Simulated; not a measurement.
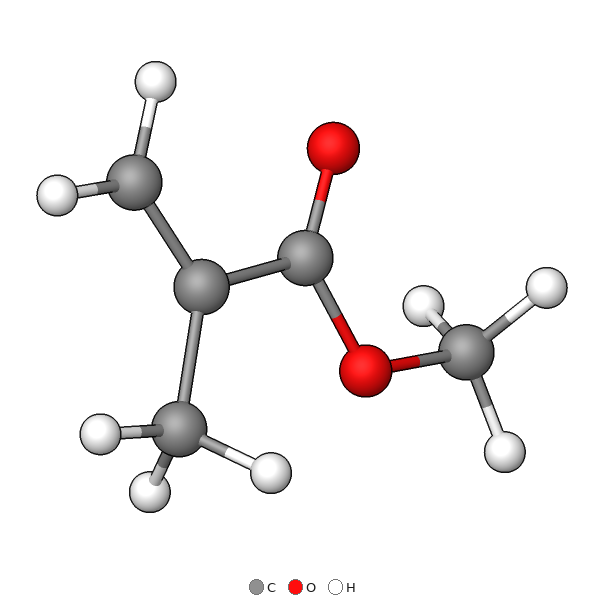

Figure made from data computed with an electronic-structure code.

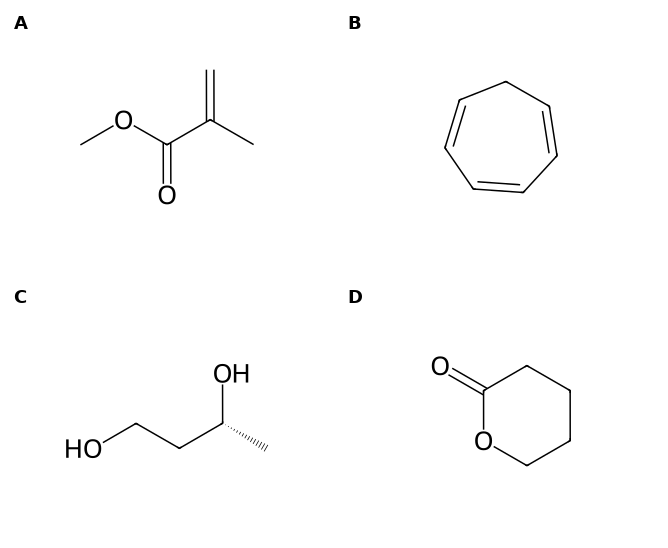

### The first picture shows one of the molecules drawn in the second. Which?

A, `C=C(C)C(=O)OC`.

Time and hardware: 4 timed runs behind this took 13 to 34 s of wall time each, on 2 threads of AMD EPYC 7R13, plus one NVIDIA H100 GPU for 3 of the runs. Shared hosts and GPUs; development build.
